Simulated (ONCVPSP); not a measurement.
**Pseudopotential generation for Ta**

Tantalum (Ta, Z = 73), core [Xe] 4f14, reference valence 5d3 6s2, valence charge 5. Level asked for: ONCV potential, PBEsol, scalar-relativistic, made with ONCVPSP 4.0.1.

## Input
```
# ATOM AND REFERENCE CONFIGURATION
# atsym  z   nc   nv     iexc    psfile
  Ta 73.00   12    2  -116133      upf
#
#   n    l    f
    1    0    2.00
    2    0    2.00
    2    1    6.00
    3    0    2.00
    3    1    6.00
    3    2   10.00
    4    0    2.00
    4    1    6.00
    4    2   10.00
    4    3   14.00
    5    0    2.00
    5    1    6.00
    5    2    3.00
    6    0    2.00
#
# PSEUDOPOTENTIAL AND OPTIMIZATION
# lmax
    2
#
#   l,   rc,      ep,       ncon, nbas, qcut
    0    2.40    0.00    4    9    3.50
    1    2.60    0.12    3    8    3.80
    2    2.00    0.00    4    8    5.50
#
# LOCAL POTENTIAL
# lloc, lpopt,  rc(5),   dvloc0
    4    5    1.30   -1.00
#
# VANDERBILT-KLEINMAN-BYLANDER PROJECTORs
# l, nproj, debl
    0    2    1.10
    1    2    3.50
    2    2    3.40
#
# MODEL CORE CHARGE
# icmod, fcfact, rcfact
    0    0.00    0.00
#
# LOG DERIVATIVE ANALYSIS
# epsh1, epsh2, depsh
   -2.00    5.00    0.02
#
# OUTPUT GRID
# rlmax, drl
    6.00    0.01
#
# TEST CONFIGURATIONS
# ncnf
    4
# nvcnf
#   n    l    f
    2
    5    2    3.00
    6    0    1.00
#
    2
    5    2    3.00
    6    0    0.00
#
    2
    5    2    2.00
    6    0    0.00
#
    2
    5    2    4.00
    6    0    0.00
#
```

Command:
```bash
oncvpsp.x < Ta.dat > Ta.out
```

## Log (extracts)
```
ONCVPSP  (Optimized Norm-Conservinng Vanderbilt PSeudopotential)
scalar-relativistic version 4.0.1

#   n    l    f        energy (Ha)
    1    0    2.00    -2.4749533E+03
    2    0    2.00    -4.2523221E+02
    2    1    6.00    -3.7266675E+02
    3    0    2.00    -9.7404918E+01
    3    1    6.00    -8.1773648E+01
    3    2   10.00    -6.3534126E+01
    4    0    2.00    -1.9847360E+01
    4    1    6.00    -1.4719771E+01
    4    2   10.00    -8.1594938E+00
    4    3   14.00    -9.0886811E-01
    5    0    2.00    -2.6838649E+00
    5    1    6.00    -1.4485286E+00
    5    2    3.00    -1.3305646E-01
    6    0    2.00    -2.0104675E-01

Reference configufation results
  iterations    31
  all-electron total energy (Ha)   -1.55999090D+04

Begin loop to  construct optimized pseudo wave functions
and semi-local pseudopoentials for all angular momenta

   Wellstate for l =  0  n =  7
     eigenvalue =   0.8990
     asymptotic potential =   1.3990
     half-point radius =  4.1423

Calculating optimized projector #   1

 for l=   0

    Fraction of norm inside rc  0.227585
    Optimizing pswf for qcut=   3.51 a_B^-1,  ecut=   6.15 Ha
    Residual kinetic energy error=  6.60D-05 Ha
 ERROR pspot:  first pseudo wave function has node,          program will stop
 ERROR pspot: try changing psp parameters for this l
```

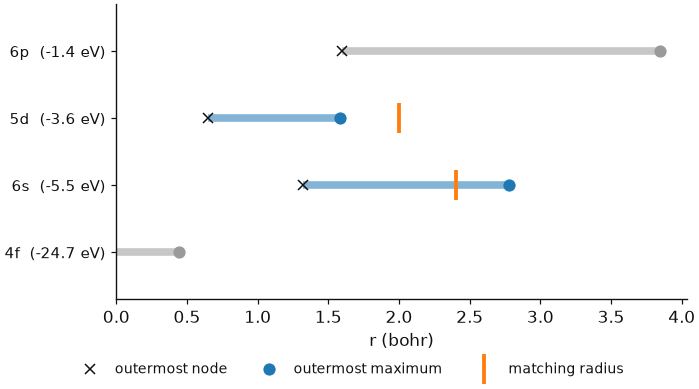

Outer shells of the all-electron reference atom: each bar runs from the outermost node (or the nucleus) to the outermost maximum of u(r); the tick is the radius chosen for the pseudo-wave. Shells without a tick have no pseudo-wave of their own. Levels, nodes and maxima are from ld1.x, scalar-relativistic.

- Radii against the shells: 6s: 2.40 bohr, between node and maximum; 5d: 2.00 bohr, outside the maximum.

## What the run reported

| quantity | value |
| --- | --- |
| outcome | ended with an error |
| hardware | 1 CPU thread, shared host |

## Diagnosis

The generator stopped with the message “ERROR pspot: first pseudo wave function has node, program will stop”. In words: the optimised pseudo-wave of the first projector has a node, so the radial equation cannot be inverted for a potential. It was at work on the s channel when it stopped.

The ONCVPSP run behind this lasted 0.32 s of wall time on one thread (processor not recorded).
